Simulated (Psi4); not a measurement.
Interaction calculation of AlBH8S2 (part 1 of 2)

The run: interaction calculation of AlBH8S2, SMILES [AlH2][SH].[BH3-][SH2+]. Method and program: B97-D3(BJ)/aug-cc-pVDZ, RKS (Psi4 1.11).

The geometry comes from this level: GFN2-xTB.

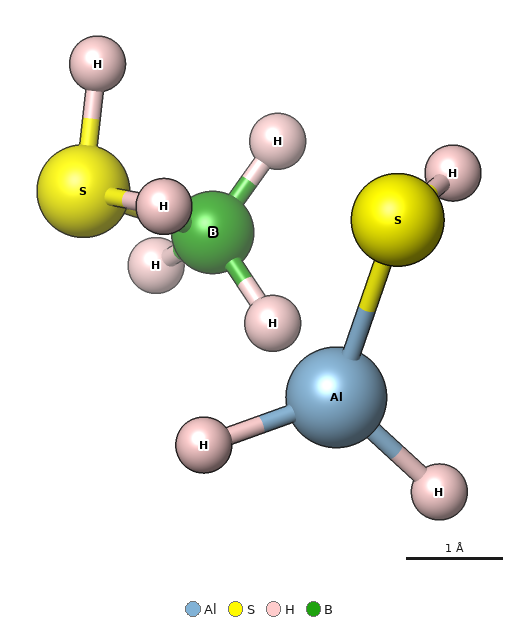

Figure 1. The structure as given in the input (ball-and-stick view, seen at a tilt). Sticks mark near contacts. Bond lengths as drawn: Al–H 1.54 to 1.55 Å, Al–S 2.22 Å, B–H 1.17 to 1.25 Å, B–S 1.99 Å and H–S 1.33 to 1.36 Å.

**Input (input.in)**
```
memory 1600 MB

molecule {
  0 1
  Al    -1.281030     0.157680     1.291230
  S      0.546400     1.185790     2.005630
  H     -1.955230    -0.872200     2.214600
  H     -2.119600     1.036860     0.324060
  H      1.268150     0.070110     1.999680
  --
  0 1
  B      0.357980    -1.014520    -1.047140
  S      0.330780     0.841730    -1.754370
  H     -0.484590    -0.977930    -0.128170
  H      1.444720    -1.208310    -0.633660
  H      0.000750    -1.715000    -1.919680
  H      0.241090     1.437460    -0.537930
  H      1.650580     1.058330    -1.814250
  symmetry c1
  no_reorient
  no_com
}


energy("b97-d3bj/aug-cc-pVDZ", bsse_type='cp')
print_variables()
```

Hardware: 1 thread of INTEL XEON PLATINUM @ 2.10GHz (Emerald Rapids), 24 GiB of memory available, shared host.

Launched with:
```bash
psi4 -i input.in -o input.out -n 1
```

**Output**
```
Psi4 1.11 release

  //>>>>>>>>>>>>>>>>>>>>>>>>>>>>>>>>>>>//
  //   ManyBody Setup: N-Body Levels 2 //
  //<<<<<<<<<<<<<<<<<<<<<<<<<<<<<<<<<<<//

    Model chemistry "(auto)" (§A):          3
        Number of 1-body computations:      2 (nocp: 0, cp: 2, vmfc_compute: 0)
        Number of 2-body computations:      1 (nocp: 0, cp: 1, vmfc_compute: 0)

    -----------------------------------------------------------------------
                               Psi4 1.11 release

    h
    h
    h

    -----------------------------------------------------------------------

    Memory:     1.5 GiB
    Threads:    1
                ecpint, einsums, f̶o̶r̶t̶e̶, gauxc, gcp, g̶d̶m̶a̶, geometric, g̶p̶u̶_̶d̶f̶c̶c̶,
                i̶n̶t̶e̶g̶r̶a̶t̶o̶r̶x̶x̶, i̶p̶i̶, libefp, m̶d̶i̶, m̶p̶2̶d̶, m̶r̶c̶c̶, ooo,
                o̶p̶e̶n̶f̶e̶r̶m̶i̶o̶n̶p̶s̶i̶4̶, pcmsolver, p̶s̶i̶4̶f̶o̶c̶k̶c̶i̶, p̶s̶i̶x̶a̶s̶,
                p̶y̶e̶i̶n̶s̶u̶m̶s̶, r̶e̶s̶p̶, s̶i̶m̶i̶n̶t̶, s̶n̶s̶m̶p̶2̶,
                v̶2̶r̶d̶m̶_̶c̶a̶s̶s̶c̶f̶

   => Loading Basis Set <=

    Name: AUG-CC-PVDZ
    Role: ORBITAL
    Keyword: BASIS

   => B97-D3BJ: Empirical Dispersion <=

        s6 =       1.000000
        s8 =       2.260900
        a1 =       0.554500
        a2 =       3.229700

         ---------------------------------------------------------
                                   SCF
                              RKS Reference
                        1 Threads,   1525 MiB Core
         ---------------------------------------------------------

  ==> Geometry <==

    Molecular point group: c1
    Full point group: C1

    Geometry (in Bohr), charge = 0, multiplicity = 1:

       Center              X                  Y                   Z               Mass
    ------------   -----------------  -----------------  -----------------  -----------------
      Gh(AL)         -2.420795858495     0.297972015462     2.440071064975    26.981538530000
      Gh(S)           1.032546354950     2.240818342307     3.790091409002    31.972071174400
      Gh(H)          -3.694849212279    -1.648219126624     4.184987477439     1.007825032230
      Gh(H)          -4.005463495520     1.959381430442     0.612384648216     1.007825032230
      Gh(H)           2.396456185999     0.132488698656     3.778847538556     1.007825032230
         B            0.676484158391    -1.917164948799    -1.978807815012    11.009305360000
         S            0.625083607779     1.590639171582    -3.315278822719    31.972071174400
         H           -0.915742383136    -1.848019869869    -0.242206197500     1.007825032230
         H            2.730125127971    -2.283374974652    -1.197443856658     1.007825032230
         H            0.001417294594    -3.240880305160    -3.627669448519     1.007825032230
         H            0.455594071587     2.716405716301    -1.016540374667     1.007825032230
         H            3.119144148158     1.999953850356    -3.428435623112     1.007825032230

  Running in c1 symmetry.

  Rotational constants: A =      0.11272  B =      0.04661  C =      0.04029 [cm^-1]
  Rotational constants: A =   3379.34743  B =   1397.22535  C =   1207.75407 [MHz]
  Nuclear repulsion =   54.552676854023339

  Charge       = 0
  Multiplicity = 1
  Electrons    = 26
  Nalpha       = 13
  Nbeta        = 13

  ==> Algorithm <==

  SCF Algorithm Type is DF.
  DIIS enabled.
  MOM disabled.
  Fractional occupation disabled.
  Guess Type is SAD.
  Energy threshold   = 1.00e-06
  Density threshold  = 1.00e-06
  Integral threshold = 1.00e-12

  ==> Primary Basis <==

  Basis Set: AUG-CC-PVDZ
    Blend: AUG-CC-PVDZ
    Number of shells: 82
    Number of basis functions: 176
    Number of Cartesian functions: 184
    Spherical Harmonics?: true
    Max angular momentum: 2

  ==> DFT Potential <==

   => LibXC <=

    Version 7.1.2

   => Composite Functional: B97-D3BJ <=

    B97-D3BJ GGA Exchange-Correlation Functional

    Deriv               =              1
    GGA                 =           TRUE
    Meta                =          FALSE

    Exchange Hybrid     =          FALSE
    MP2 Hybrid          =          FALSE

   => Exchange-Correlation Functionals <=

    1.0000       Becke 97-D

   => LibXC Density Thresholds  <==

    XC_GGA_XC_B97_D:  1.00E-14

   => Molecular Quadrature <=

    Radial Scheme          =       TREUTLER
    Pruning Scheme         =           NONE
    Nuclear Scheme         =       TREUTLER

    Blocking Scheme        =         OCTREE
    BS radius alpha        =              1
    Pruning alpha          =              1
    Radial Points          =             75
    Spherical Points       =            302
    Total Points           =         259106
    Total Blocks           =           1988
    Max Points             =            256
    Max Functions          =            176
    Weights Tolerance      =       1.00E-15

   => Loading Basis Set <=

    Name: (AUG-CC-PVDZ AUX)
    Role: JKFIT
    Keyword: DF_BASIS_SCF

  ==> Integral Setup <==

  DFHelper Memory: AOs need 0.176 GiB; user supplied 0.176 GiB.
  SCF_SUBTYPE=INCORE selected. In-core MEM_DF algorithm will be used.
  Using in-core AOs.

  ==> MemDFJK: Density-Fitted J/K Matrices <==

    J tasked:                   Yes
    K tasked:                    No
    wK tasked:                   No
    Memory [MiB]:               180
    Algorithm:                 Core
    Schwarz Cutoff:           1E-12
    Mask sparsity (%):       0.1420
    Fitting Condition:        1E-10

   => Auxiliary Basis Set <=

  Basis Set: (AUG-CC-PVDZ AUX)
    Blend: AUG-CC-PVDZ-JKFIT
    Number of shells: 244
    Number of basis functions: 726
    Number of Cartesian functions: 831
    Spherical Harmonics?: true
    Max angular momentum: 3

  Cached 50.0% of DFT collocation blocks in 0.600 [GiB].

  Minimum eigenvalue in the overlap matrix is 3.3405272560E-05.
  Reciprocal condition number of the overlap matrix is 2.5057515605E-06.
    Using symmetric orthogonalization.

  ==> Pre-Iterations <==

  SCF Guess: Superposition of Atomic Densities via on-the-fly atomic UHF (no occupation information).

   -------------------------
    Irrep   Nso     Nmo
   -------------------------
     A        176     176
   -------------------------
    Total     176     176
   -------------------------

  ==> Iterations <==

                           Total Energy        Delta E     RMS |[F,P]|

   @DF-RKS iter SAD:  -425.65434168405568   -4.25654e+02   0.00000e+00
   @DF-RKS iter   1:  -425.72357749887323   -6.92358e-02   3.58294e-03 DIIS/ADIIS
   @DF-RKS iter   2:  -425.29054158022478    4.33036e-01   5.08419e-03 DIIS/ADIIS
   @DF-RKS iter   3:  -426.01705003100244   -7.26508e-01   5.61502e-04 DIIS/ADIIS
   @DF-RKS iter   4:  -426.02327339497486   -6.22336e-03   2.91676e-04 DIIS/ADIIS
   @DF-RKS iter   5:  -426.02518573531546   -1.91234e-03   6.28160e-05 DIIS
   @DF-RKS iter   6:  -426.02525416831787   -6.84330e-05   1.85947e-05 DIIS
   @DF-RKS iter   7:  -426.02526124737813   -7.07906e-06   3.96032e-06 DIIS
   @DF-RKS iter   8:  -426.02526160950237   -3.62124e-07   6.16605e-07 DIIS
  Energy and wave function converged.

  ==> Post-Iterations <==

   Electrons on quadrature grid:
      Ntotal   =   26.0001263831 ; deviation = 1.264e-04

    Orbital Energies [Eh]
    ---------------------

    Doubly Occupied:

       1A    -88.134899     2A     -7.805898     3A     -6.480713
       4A     -5.838658     5A     -5.835755     6A     -5.829864
       7A     -0.749265     8A     -0.459303     9A     -0.452718
      10A     -0.381169    11A     -0.299406    12A     -0.258287
      13A     -0.252111

    Virtual:

      14A     -0.056101    15A     -0.050004    16A     -0.005494
      17A      0.010621    18A      0.014554    19A      0.024109
      20A      0.029532    21A      0.034070    22A      0.040371
      23A      0.042817    24A      0.049136    25A      0.055663
      26A      0.062543    27A      0.075642    28A      0.078462
      29A      0.079202    30A      0.089920    31A      0.093580
      32A      0.104489    33A      0.106979    34A      0.110168
      35A      0.115722    36A      0.118386    37A      0.123901
      38A      0.135532    39A      0.142432    40A      0.144337
      41A      0.149843    42A      0.162398    43A      0.168781
      44A      0.171908    45A      0.191175    46A      0.198458
      47A      0.200690    48A      0.205513    49A      0.213830
      50A      0.224212    51A      0.234147    52A      0.239828
      53A      0.253771    54A      0.264627    55A      0.276559
      56A      0.291044    57A      0.311084    58A      0.320100
      59A      0.331122    60A      0.339143    61A      0.350256
      62A      0.358961    63A      0.376019    64A      0.382421
      65A      0.382573    66A      0.404160    67A      0.412169
      68A      0.416914    69A      0.422302    70A      0.429189
      71A      0.440361    72A      0.447420    73A      0.449868
      74A      0.464654    75A      0.475415    76A      0.488681
      77A      0.501803    78A      0.511068    79A      0.517360
      80A      0.520032    81A      0.526277    82A      0.529004
      83A      0.545443    84A      0.550670    85A      0.564574
      86A      0.579688    87A      0.589733    88A      0.603443
      89A      0.615665    90A      0.630032    91A      0.638082
      92A      0.650000    93A      0.665193    94A      0.669320
      95A      0.686965    96A      0.715150    97A      0.716421
      98A      0.733300    99A      0.746519   100A      0.759866
     101A      0.784728   102A      0.825056   103A      0.848609
     104A      0.865439   105A      0.872768   106A      0.902496
     107A      0.922403   108A      0.933283   109A      0.945300
     110A      0.967501   111A      0.981566   112A      0.990692
     113A      1.010655   114A      1.027559   115A      1.048630
     116A      1.058401   117A      1.067235   118A      1.110668
     119A      1.121853   120A      1.155703   121A      1.182246
     122A      1.185718   123A      1.199201   124A      1.246035
     125A      1.285067   126A      1.322905   127A      1.387779
     128A      1.501726   129A      1.503075   130A      1.539940
     131A      1.584889   132A      1.627770   133A      1.653294
     134A      1.693944   135A      1.734403   136A      1.760355
     137A      1.816531   138A      1.865093   139A      1.867873
     140A      1.917079   141A      1.922928   142A      1.944554
     143A      1.986631   144A      2.019655   145A      2.040878
     146A      2.056743   147A      2.072008   148A      2.118458
     149A      2.134933   150A      2.174069   151A      2.195031
     152A      2.203435   153A      2.229843   154A      2.240522
     155A      2.262790   156A      2.289339   157A      2.302379
     158A      2.327997   159A      2.358323   160A      2.369033
     161A      2.413960   162A      2.429530   163A      2.478918
     164A      2.561479   165A      2.718442   166A      3.195435
     167A      3.664727   168A      6.730150   169A     11.386298
     170A     11.567023   171A     11.647555   172A     20.532446
     173A     20.672825   174A     20.980047   175A     88.361831
     176A    137.891410

    Final Occupation by Irrep:
              A
    DOCC [    13 ]
    NA   [    13 ]
    NB   [    13 ]

  @DF-RKS Final Energy:  -426.02526160950237

   => Energetics <=

    Nuclear Repulsion Energy =             54.5526768540233391
    One-Electron Energy =                -693.5924490344666538
    Two-Electron Energy =                 244.6283731378148900
    DFT Exchange-Correlation Energy =     -31.6026051046457859
    Empirical Dispersion Energy =          -0.0112574622282024
    VV10 Nonlocal Energy =                  0.0000000000000000
    Total Energy =                       -426.0252616095023654

Computation Completed

Properties will be evaluated at   0.000000,   0.000000,   0.000000 [a0]

Properties computed using the SCF density matrix

 Multipole Moments:

 ------------------------------------------------------------------------------------
     Multipole            Electronic (a.u.)      Nuclear  (a.u.)        Total (a.u.)
 ------------------------------------------------------------------------------------

 L = 1.  Multiply by 2.5417464519 to convert [e a0] to [Debye]
 Dipole X            :        -18.4198269           18.7742968            0.3544699
 Dipole Y            :        -11.7275095           13.2084864            1.4809769
 Dipole Z            :         72.2251455          -72.4507957           -0.2256502
 Magnitude           :                                                    1.5394348

 ------------------------------------------------------------------------------------

	total time  =         18 seconds =       0.30 minutes

    Psi4 run time: 0:00:17.91

    -----------------------------------------------------------------------
                               Psi4 1.11 release

    h
    h
    h

    -----------------------------------------------------------------------
```

Cost: the Psi4 run behind this (12 atoms in its input) needed 57 s (wall time) on one thread of Intel Xeon Platinum 8581C (Emerald Rapids). The machine was shared with other jobs.
